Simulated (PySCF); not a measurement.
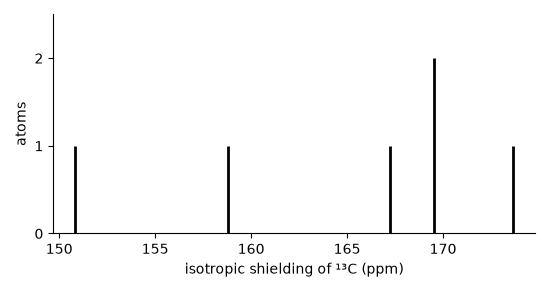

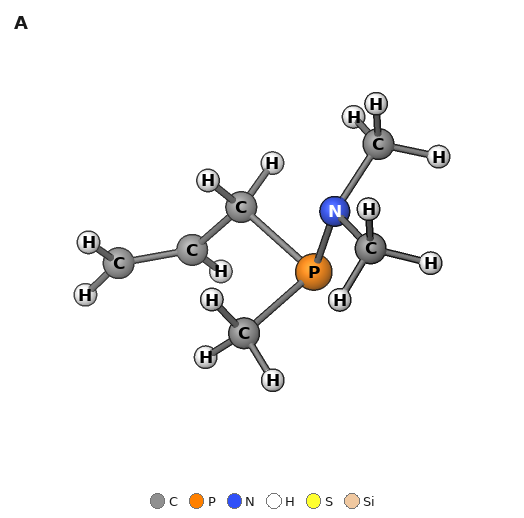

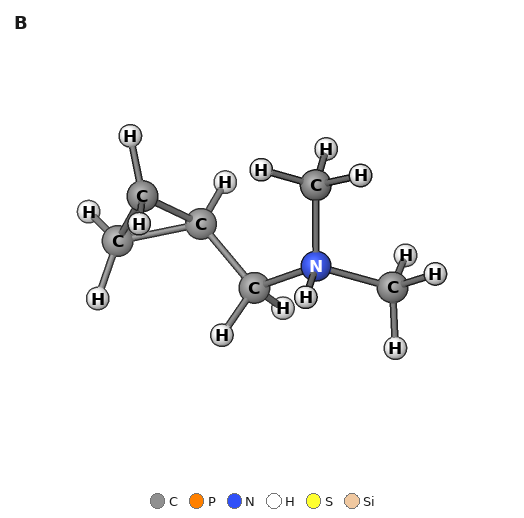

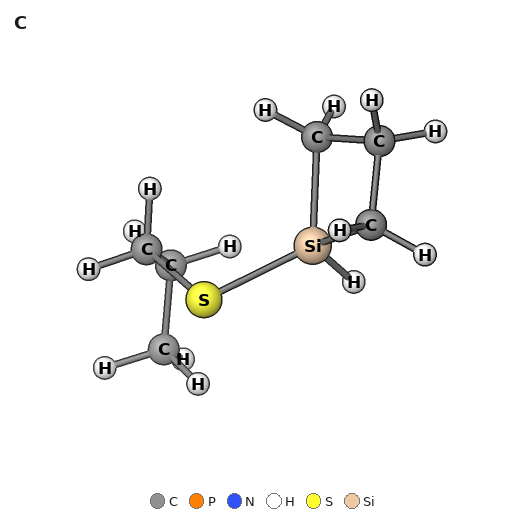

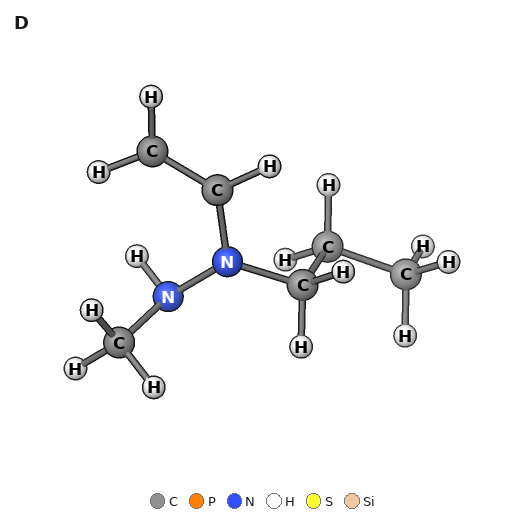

The sticks are computed shieldings of one of the molecules, for one fixed geometry (GFN2-xTB) with near-equal lines merged to their mean. Low shielding means a high chemical shift. Method: GIAO PBE0/pcSseg-1 NMR shielding, non-relativistic, gas phase (PySCF 2.14.0).

Which molecule gives this pattern?

Answer. C, `CCCS[SiH]1CCC1`. Its 6 C atoms give lines at 150.8, 158.8, 167.2, 169.5 (2 atoms), 173.7 ppm.

The geometry is semi-empirical. Around P, Si such bond lengths and angles can be off by a tenth of an ångström or more and by several degrees, and values that hang on the shape move with them.

Time and hardware: 4 timed runs behind this (PBE0/pcSseg-1 NMR shielding; inputs of 21 to 22 atoms) took 30 to 78 s of wall time each, on one thread of various Arm Neoverse and Intel Xeon processors. The hosts were shared, so the times are rough.
